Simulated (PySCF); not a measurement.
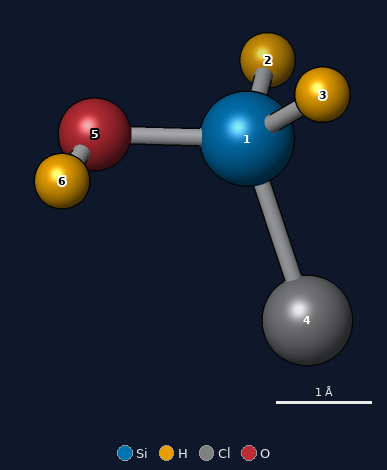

Figure 1. The structure (ball-and-stick view, seen at a tilt; atoms are numbered from 1 in the order of the input). Bond lengths as drawn: Cl–Si 2.06 Å, H–O 0.96 Å, H–Si 1.47 to 1.48 Å and O–Si 1.63 Å.

# Frequency calculation, with input and output: SiH₃ClO

SiH₃ClO, computed with RKS PBE0-D4/def2-TZVP, density fitting (PySCF 2.14.0).

The geometry comes from this level: PBE0-D4/def2-TZVP.

**The program's output**
```
Vibrations: 203.51 291.57 541.91 613.52 728.32 839.42 904.52 928.62 970.52 2243.00 2285.81 3921.19 cm⁻¹, zero-point energy 0.897145 eV
Total energy -22490.790598 eV, <S^2> 0.0000
```

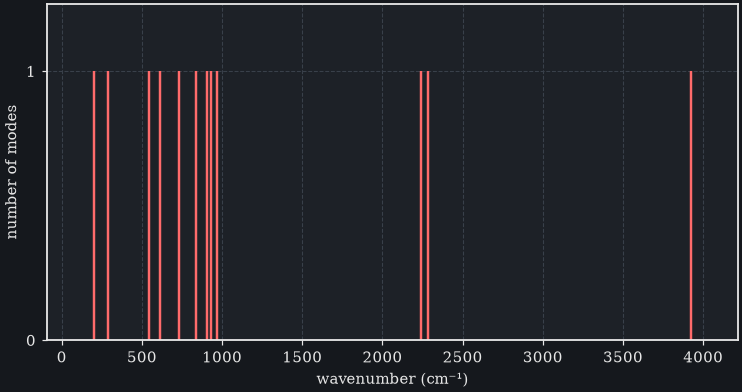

Figure 2. Harmonic vibrational wavenumbers from the force constants; neighbouring modes closer than 17 cm⁻¹ are counted in one stick. 12 modes from 203 to 3921 cm⁻¹, none imaginary.

This output came from the following input.

**The input**
```python
import json, numpy as np
from pyscf import gto, scf, dft, mp, cc
EV, BOHR = 27.211386245988, 0.529177210903
mol = gto.M(atom="""
Si -0.969447 -0.122583 0.282725
H -0.725859 -1.449643 -0.311173
H -2.209871 -0.076367 1.090462
Cl -1.233632 1.237670 -1.235095
O 0.354442 0.228146 1.171334
H 0.388790 1.067864 1.632151
""", basis="def2-tzvp", charge=0, spin=0, max_memory=8670, verbose=0)
def mean_field(mol, dm=None):
    mf = dft.RKS(mol, xc="pbe0").density_fit()
    mf.conv_tol = 1e-9; mf.grids.level = 4
    mf.kernel(dm0=dm)
    if not mf.converged: mf = mf.newton().run(mf.mo_coeff, mf.mo_occ)
    assert mf.converged
    return mf
def d4(mol):
    from pyscf.dispersion.dftd4 import DFTD4Dispersion
    real = gto.M(atom=[(mol.atom_pure_symbol(i), mol.atom_coord(i)) for i in range(6)], unit='B', charge=mol.charge, spin=None, basis='def2-svp', verbose=0)
    r = DFTD4Dispersion(real, xc="pbe0", atm=True).get_dispersion(grad=True); return r["energy"], r["gradient"]
def energy_and_gradient(mol, dm=None):
    mf = mean_field(mol, dm); e, g = d4(mol)
    return mf, (mf.e_tot + e) * EV, (mf.nuc_grad_method().kernel()[:6] + g) * EV / BOHR
out = {}
from pyscf.hessian import thermo
mf = mean_field(mol); n = mol.natm; h = mf.Hessian().kernel(); x0 = mol.atom_coords()
for i in range(n):
    for a in range(3):
        g = []
        for s in (1, -1):
            x = x0.copy(); x[i, a] += s * 0.005; g.append(d4(mol.set_geom_(x, unit='B', inplace=False))[1])
        h[i, :, a, :] += (g[0] - g[1]) / 0.01
for i in range(n): h[i, i] -= h[i].sum(0)  # translational sum rule: the analytic Hessian lacks the grid's response
w = thermo.harmonic_analysis(mol, h, imaginary_freq=False)['freq_wavenumber']; r = w[w > 0] * 1.239842e-4; T = [298.15, 498.15, 698.15, 898.15]
print("Vibrations: " + " ".join(f"{a:.2f}" for a in w) + f" cm⁻¹, zero-point energy {r.sum() / 2:.6f} eV")
A = [r.sum() / 2 + 8.617333e-5 * t * np.log(1 - np.exp(-r / 8.617333e-5 / t)).sum() for t in T]
out.update(energy=(mf.e_tot + d4(mol)[0]) * EV, converged=True, hessian=(h.transpose(0, 2, 1, 3).reshape(3 * n, -1) * EV / BOHR**2).round(5).tolist(), temperatures=T, free_energy=A)
out['s2'] = mf.spin_square()[0]; out['nelec'] = mol.nelec
print(f"Total energy {out['energy']:.6f} eV, <S^2> {out['s2']:.4f}")
json.dump(out, open("out.json", "w"), default=float)
```

Run as:
```bash
OMP_NUM_THREADS=4 python run.py
```

**Key numbers**

| quantity | value |
| --- | --- |
| outcome | converged |
| total energy | −22490.7906 eV |
| hardware | 4 threads of Arm Neoverse V2, 23 GiB of memory available, shared host |
| wall time | 69 s (CPU time 4.2 min) |
| peak memory | 1.6 GiB |
